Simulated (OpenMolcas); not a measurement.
Run report: PH, single-point calculation

System: PH, multiplicity 3.
Method: NEVPT2/pcseg-0 (OpenMolcas 26.06).

The geometry comes from this level: PBE0-D4/def2-TZVP.

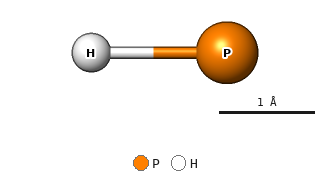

The structure (ball-and-stick view, seen on its broad side).

Key numbers

| quantity | value |
| --- | --- |
| outcome | converged |
| total energy | −340.879302 hartree |
| basis functions | 15 |
| hardware | 1 thread of AMD EPYC (Zen 3), 192 GiB of memory available, shared host |
| wall time | 3.9 s |
| peak memory | 0.37 GiB |

Input
```
* HP NEVPT2
&GATEWAY
BasLib = $CurrDir
Coord = struct.xyz
Basis = pcseg-0
Group = NoSym
&SEWARD
&RASSCF
FileOrb = $CurrDir/step2.RasOrb
Spin = 3
Nactel = 6 0 0
Inactive = 5
Ras2 = 5
OrbListing = Nothing
&CASPT2
PC-NEVPT2
Frozen = 5
```

File struct.xyz
```
2

P      0.000000     0.000000    -0.014610
H      0.000000     0.000000     1.413680
```

Launched with:
```bash
export MOLCAS_MEM=1860
pymolcas step6.input > step6.log
```

The program's output
```
--- Start Module: gateway ---

                                              &GATEWAY

                       available to each process: 1.9 GB of memory, 1 thread

 Basis Set     1 Label: P.PCSEG-0
 Basis set is read from library:.
 basistype.tbl is not found

 Basis Set     2 Label: H.PCSEG-0
 Basis set is read from library:.
 basistype.tbl is not found

++    Symmetry information:
      ---------------------

                    Character Table for C1

                             E
                    a        1  x, y, xy, Rz, z, xz, Ry, yz, Rx, I
--

++    Basis set information:
      ----------------------

      Basis set label: P.PCSEG-0.........

      Electronic valence basis set:
      ------------------
      Associated Effective Charge  15.000000 au
      Associated Actual Charge     15.000000 au
      Nuclear Model: Point charge

      Shell  nPrim  nBasis  Cartesian Spherical Contaminant
         s       9       4        X
         p       6       3        X

      Basis set label: H.PCSEG-0.........

      Electronic valence basis set:
      ------------------
      Associated Effective Charge   1.000000 au
      Associated Actual Charge      1.000000 au
      Nuclear Model: Point charge

      Shell  nPrim  nBasis  Cartesian Spherical Contaminant
         s       3       2        X
--

++    Molecular structure info:
      -------------------------

                    ************************************************
                    **** Cartesian Coordinates / bohr, angstrom ****
                    ************************************************

     Center  Label                x              y              z                     x              y              z
        1      P1               0.000000       0.000000      -0.027609              0.000000       0.000000      -0.014610
        2      H2               0.000000       0.000000       2.671468              0.000000       0.000000       1.413680
--

            Nuclear Potential Energy              5.55745553 au

--- Stop Module: gateway /rc=_RC_ALL_IS_WELL_ ---

--- Start Module: seward ---

                                              &SEWARD

                       available to each process: 1.9 GB of memory, 1 thread

               SEWARD will generate:
                  Multipole Moment integrals up to order  2
                  Kinetic Energy integrals
                  Nuclear Attraction integrals (point charge)
                  One-Electron Hamiltonian integrals
                  Velocity integrals
                  Orbital angular momentum around (  0.0000   0.0000   0.0574 )
                  Velocity quadrupole around (  0.0000   0.0000   0.0574 )
                  Two-Electron Repulsion integrals

                   Integrals are discarded if absolute value <: 1.00E-14
                   Integral cutoff threshold is set to       <: 1.00E-16

            Nuclear Potential Energy              5.55745553 au

      Basis set specifications :
      Symmetry species         a
      Basis functions           15

--- Stop Module: seward /rc=_RC_ALL_IS_WELL_ ---
--- Module seward spent 1 second ---

--- Start Module: rasscf ---

                                              &RASSCF

                       available to each process: 1.9 GB of memory, 1 thread

      Header of the ONEINT file:
      --------------------------

      OrdInt status: non-squared

      Cartesian coordinates in angstrom:
      -----------------------------------------------------
      No.  Label        X            Y            Z
      -----------------------------------------------------
       1   P1         0.00000000   0.00000000  -0.01461000
       2   H2         0.00000000   0.00000000   1.41368000
      -----------------------------------------------------
      Nuclear repulsion energy =    5.55745553

++    Wave function specifications:
      -----------------------------

      Number of closed shell electrons          10
      Number of electrons in active shells       6
      Max number of holes in RAS1 space          0
      Max nr of electrons in RAS3 space          0
      Number of inactive orbitals                5
      Number of active orbitals                  5
      Number of secondary orbitals               5
      Spin quantum number                      1.0
      State symmetry                             1
--

++    Orbital specifications:
      -----------------------

      Symmetry species                           1
                                                 a
      Frozen orbitals                            0
      Inactive orbitals                          5
      Active orbitals                            5
      RAS1 orbitals                              0
      RAS2 orbitals                              5
      RAS3 orbitals                              0
      Secondary orbitals                         5
      Deleted orbitals                           0
      Number of basis functions                 15
--

++    CI expansion specifications:
      ----------------------------

      Number of CSFs                            45
      Number of determinants                    50
      Number of root(s) required                 1
      Root chosen for geometry opt.              1
      CI root used                               1

      highest root included in the CI            1
      max. size of the explicit Hamiltonian     45
--

++    Optimization specifications:
      ----------------------------

      RASSCF algorithm: Conventional
      Maximum number of macro iterations       200
      Maximum number of SX iterations          100
      Threshold for RASSCF energy            1.000E-08
      Threshold for max MO rotation          1.000E-01
      Threshold for max BLB element          1.000E-04
      Level shift parameter                  5.000E-01
      Make Quasi-Newton update
--

      The MO-coefficients are taken from the file:
      step2.RasOrb
      Title: RASSCF average (pseudo-natural) orbitals

      Total molecular charge    0.00

      ************************************************************************************************************************
      *                                            Wave function control section                                             *
      ************************************************************************************************************************

                                         RASSCF iterations: Energy and convergence statistics
                                         ----------------------------------------------------

          iter iter root      energy       change     param      element    value   shift minimum  type update hh:mm:ss
 Nr of preliminary CI iterations:   1
        1   1    3    1  -340.86324134    0.00E+00   3.25E-06    7  12 1  2.00E-06   0.00   0.00    SX    NO    0:00:00
        2   1    2    1  -340.86324134   -4.49E-12  -6.75E-07    7  12 1  6.08E-07   0.00   0.00    SX    NO    0:00:00
        3   1    2    1  -340.86324134    5.68E-14  -2.95E-07    7  12 1  1.67E-07   0.00   0.00    SX    NO    0:00:00
        4   1    1    1  -340.86324134    1.71E-13   0.00E+00    7  12 1  4.80E-08   0.00   0.00    SX    NO    0:00:00
      Convergence after  4 iterations
        5   1    1    1  -340.86324134   -2.84E-13   0.00E+00    7  12 1  4.80E-08   0.00   0.00    SX    NO    0:00:00

      ************************************************************************************************************************
                                                      Wave function printout:
                       occupation of active orbitals, and spin coupling of open shells (u,d: Spin up or down)
      ************************************************************************************************************************

      Note: transformation to natural orbitals
      has been made, which may change the order of the CSFs.

      printout of CI-coefficients larger than  0.05 for root  1
      energy=    -340.863241
      conf/sym  11111     Coeff  Weight
             1  22uu0  -0.98987 0.97984
            30  20uu2   0.12153 0.01477

      Natural orbitals and occupation numbers for root  1
      sym 1:   1.996868   1.967581   1.000000   1.000000   0.035552

      ************************************************************************************************************************
      *                                                    Final results                                                     *
      ************************************************************************************************************************

++    Final optimization conditions:
      ------------------------------

      Average CI energy                            -340.86324134
      RASSCF energy for state  1                   -340.86324134
      Super-CI energy                                 0.00000000
      RASSCF energy change                           -0.00000000
      Max change in MO coefficients               0.000E+00
      Max non-diagonal density matrix element     0.000E+00
      Maximum BLB matrix element                  4.800E-08
      (orbital pair   7,  12 in symmetry   1)
      Norm of electronic gradient            6.726E-08
--

      Final state energy(ies):
      ------------------------

::    RASSCF root number  1 Total energy:   -340.86324134
      Von Neumann Entropy (Root   1) =  1.12880

      Mulliken population analysis for root number:  1
      -----------------------------------------------

++    Molecular charges:
      ------------------

      Mulliken charges per centre
      ---------------------------

                P1      H2
      Total   14.9719  1.0281

      N-E      0.0281 -0.0281

      Total electronic charge=   16.000000

      Total            charge=   -0.000000
--

      Expectation values of various properties for root number:  1
      -----------------------------------------------------------

++    Molecular properties:
      ---------------------

      Charge (e):
                      =   -0.0000
      Dipole Moment (debye):
      Origin of the operator (angstrom)=    0.0000    0.0000    0.0304
                   X=  4.1298E-14               Y=  1.9412E-13               Z=  1.0426E+00           Total=  1.0426E+00
      Quadrupole Moment (debye*angstrom):
      Origin of the operator (angstrom)=    0.0000    0.0000    0.0304
                  XX= -1.4162E+01              XY= -1.9841E-15              XZ= -3.8479E-14              YY= -1.4162E+01
                  YZ= -8.4549E-14              ZZ= -1.4810E+01
      In traceless form (debye*angstrom)
                  XX=  3.2383E-01              XY= -2.9762E-15              XZ= -5.7718E-14              YY=  3.2383E-01
                  YZ= -1.2682E-13              ZZ= -6.4766E-01
--

      Mulliken spin population analysis for root number:  1
      ---------------------------------------------------

++    Molecular charges:
      ------------------

      Mulliken spin population per centre
      ---------------------------

                P1      H2
      Total    2.0893 -0.0893

      Total electronic spin=    2.000000
--

      Average orbitals are written to the RASORB file
      Natural orbitals for root   1 are written to the RASORB.1 file
      Spin density orbitals for root   1 are written to the SPDORB.1 file

--- Stop Module: rasscf /rc=_RC_ALL_IS_WELL_ ---
--- Module rasscf spent 1 second ---

--- Start Module: caspt2 ---

                                              &CASPT2

                       available to each process: 1.9 GB of memory, 1 thread

 ###############################################################################
 ###    WARNING: User changed nr of frozen orbitals.                         ###
 ###############################################################################

++    Wave function specifications:
      -----------------------------

      Number of closed shell electrons           0
      Number of electrons in active shells       6
      Max number of holes in RAS1 space          0
      Max number of electrons in RAS3 space      0
      Number of inactive orbitals                0
      Number of active orbitals                  5
      Number of secondary orbitals               5
      Spin quantum number                      1.0
      State symmetry                             1
      Number of CSFs                            45
      Number of CASSCF root(s) available         1
      NEVPT2 state passed to geometry opt.       1
      A file JOBMIX will be created
      This is a CASSCF or RASSCF reference function
--

++    Orbital specifications:
      -----------------------

      Symmetry species                           1
                                                 a
      Frozen orbitals                            5
      Inactive orbitals                          0
      Active orbitals                            5
      Secondary orbitals                         5
      Deleted orbitals                           0
      Number of basis functions                 15
--

++    NEVPT2 specifications:
      ----------------------

      Type of calculation                        SS-NEVPT2
      Internal contraction for energies          partially and strongly contracted
                                                 (PC-NEVPT2 and SC-NEVPT2)
      Denominator threshold for SC-NEVPT2        1.00E-09
      Fock operator                              state-specific
      0th-order Hamiltonian                      DYALL
      IPEA shift                                 0.00
      Real shift                                 0.00
      Imaginary shift                            0.00
      The input orbitals will be transformed to quasi-canonical
--

--------------------------------------------------------------------------------
 Estimated memory requirements:
  POLY3 :                   252530
  RHS:                      259325
  SIGMA :                   252500
  PRPCTL:                        0
 Available workspace:    232489222

++ NEVPT2 computation for group   1

********************************************************************************
 Multi-State initialization phase begins for group   1
--------------------------------------------------------------------------------
********************************************************************************
 Compute H0 matrices for state    1
--------------------------------------------------------------------------------
--------------------------------------------------------------------------------
 H0 matrices have been computed.

********************************************************************************
  NEVPT2 EQUATION SOLUTION
--------------------------------------------------------------------------------

  Total nr of NEVPT2 parameters:
   Before reduction:         950
   After  reduction:         640

 Variance of |WF0>:       0.0433153360
-----------------------------------------------------------------------------------------------------------------------------

  FINAL PC-NEVPT2 RESULT:

      Reference energy:        -340.8632413406
      E2 (Non-variational):      -0.0160604597
      E2 (Variational):          -0.0160604597
      Total energy:            -340.8793018003
      Residual norm:              0.0000000000
      Reference weight:           0.99379

      Contributions to the PC-NEVPT2 correlation energy
      Active & Virtual Only:         -0.0160604597
      One Inactive Excited:           0.0000000000
      Two Inactive Excited:           0.0000000000

  FINAL SC-NEVPT2 RESULT:

      Reference energy:        -340.8632413406
      E2 (Non-variational):      -0.0159325305
      E2 (Variational):          -0.0159325305
      Total energy:            -340.8791738711
      Residual norm:              0.0000000000
      Reference weight:           0.99396

      Contributions to the SC-NEVPT2 correlation energy
      Active & Virtual only:         -0.0159325305
      One Inactive Excited:           0.0000000000
      Two Inactive Excited:           0.0000000000

++ Denominators, etc.
--------------------------------------------------------------------------------------------------------------
 Report on small energy denominators, large coefficients, and large energy contributions.
CASE  SYMM ACTIVE-MIX  NON-ACTIVE INDICES          DENOMINATOR     RHS VALUE       COEFFICIENT     CONTRIBUTION
--

   (Skipping property calculation,
    use PROP keyword to activate)
--

  Total PC-NEVPT2 energies:
::    PC-NEVPT2 Root  1     Total energy:   -340.87930180

  A NEW JOBIPH FILE NAMED 'JOBMIX' IS PREPARED.
********************************************************************************
--- Stop Module: caspt2 /rc=_RC_ALL_IS_WELL_ ---

.##################.
.# Happy landing! #.
.##################.

    Timing: Wall=3.24 User=2.27 System=0.69
```
